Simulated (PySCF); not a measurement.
C4H8O2Si3

The calculation's input:

```
{"job": {"kind": "nmr", "xc": "PBE0", "basis": "pcSseg-1"}, "charge": 0, "multiplicity": 1}
C      3.633776     1.916250    -0.132751
C      2.872451     1.051080     0.209167
Si     1.697132    -0.267418     0.763540
C     -0.098120     0.225809     0.549779
C     -0.727214    -0.513267    -0.372396
O     -2.020785    -0.380406    -0.732429
Si    -3.207043     0.628490    -0.265862
Si     0.368433    -1.832462    -1.192826
O      1.722234    -1.496401    -0.343566
H      4.301905     2.669822    -0.438880
H      2.086328    -0.865728     2.036881
H     -0.611255     1.011361     1.086318
H     -2.856129     2.023215    -0.541122
H     -4.276722     0.126948    -1.114234
H     -3.494186     0.486077     1.163881
H     -0.028679    -3.198548    -0.874544
H      0.630876    -1.572793    -2.602525
```

Command:

```sh
OMP_NUM_THREADS=1 python probes_run.py task.json out
```

Geometry: GFN2-xTB.

The calculation used PySCF, PBE0/pcSseg-1, SCF density, gas phase, non-relativistic.

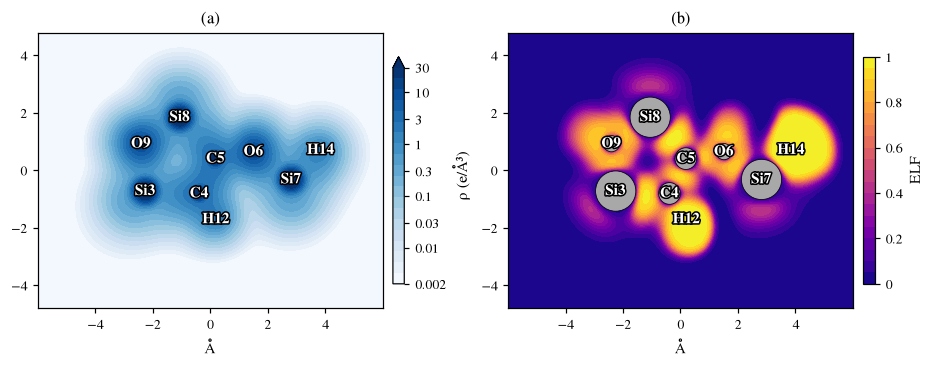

Figure 1. (a) electron density; (b) electron localisation function on the plane of atoms Si3, O9 and Si8. Grey discs cover the atomic cores in the ELF map.

**What does the map show?**

- The section cuts through Si, C, O and H sites.
- C–O (1.35 Å): the density is about 2.3 e/Å³ at the midpoint, with its minimum of 1.9 e/Å³ about 0.5 Å from C; the ELF peaks at about 0.85 between the atoms: a polar covalent bond.
- Si–O (1.63 Å): ρ at the midpoint is about 1.1 e/Å³; the ELF peaks at about 0.85 between the atoms; a short, strongly polar bond.
- C–Si (1.87 Å): ρ is about 0.95 e/Å³ halfway; the ELF peaks at about 0.95 between the atoms: a shared electron pair.
- C–H (1.08 Å): ρ is about 2 e/Å³ halfway; the ELF climbs to about 1 towards the hydrogen, as it does in any bond to H; an ordinary covalent bond to hydrogen.
- C–C (1.34 Å): the density is about 2.3 e/Å³ at the midpoint; the ELF peaks at about 0.90 between the atoms: a short, multiple covalent bond.
- The ELF also peaks beside O9 and O6, away from the bonds: lone-pair regions.

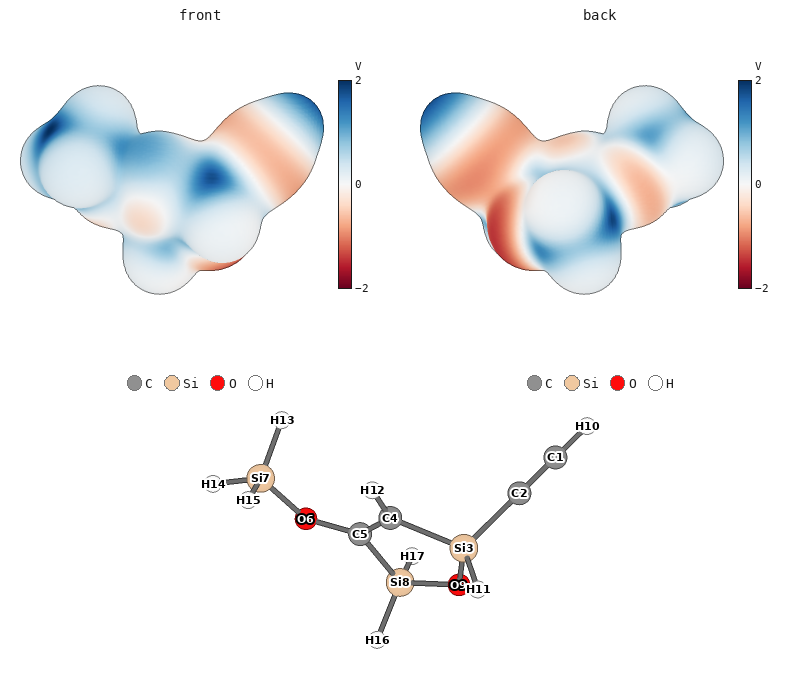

Figure 2. The molecular electrostatic potential painted on the density surface at 0.002 e/bohr³, seen from the front and from behind; the colour scale runs from red (negative) to blue (positive). The bare structure is drawn below in the same view.

**Describe the electrostatic potential map.**

The most negative region (about −1.4 V, or −32 kcal/mol for a unit charge) lies over O9, the most positive (about +1.8 V, or +42 kcal/mol for a unit charge) over Si3, Si7 and Si8. O9 is a likely acceptor of a hydrogen bond.

**How polar is the molecule by this calculation?**

Its dipole moment is 1.89 D.

The PBE0/pcSseg-1 NMR shielding run behind this (17 atoms in its input) took 94 s of wall time on one thread of Arm Neoverse N1, with a peak memory of 0.92 GiB. The host was shared, so the time is rough.
